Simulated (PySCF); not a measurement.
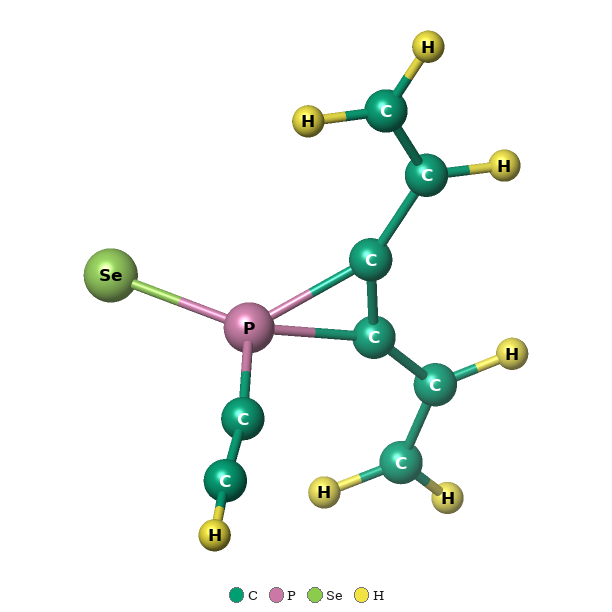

The computed structure is the end point of a GFN2-xTB optimisation. No frequency run is at hand to confirm it as a minimum. Level of theory: PBE0/pcSseg-1, gas phase (PySCF 2.14.0).

Predict the main results.

The species is C8H7PSe (`C#CP1(=[Se])C(C=C)=C1C=C`).
- dipole moment: 4.51 D
- HOMO energy (Kohn–Sham orbital): −6.07 eV
- LUMO energy (Kohn–Sham orbital): −2.25 eV
- HOMO–LUMO gap: 3.82 eV

The geometry is semi-empirical. Around P, Se such bond lengths and angles can be off by a tenth of an ångström or more and by several degrees, and values that hang on the shape move with them.

The PBE0/pcSseg-1 NMR shielding run behind this (17 atoms in its input) took 3.2 min on one thread (processor not recorded).
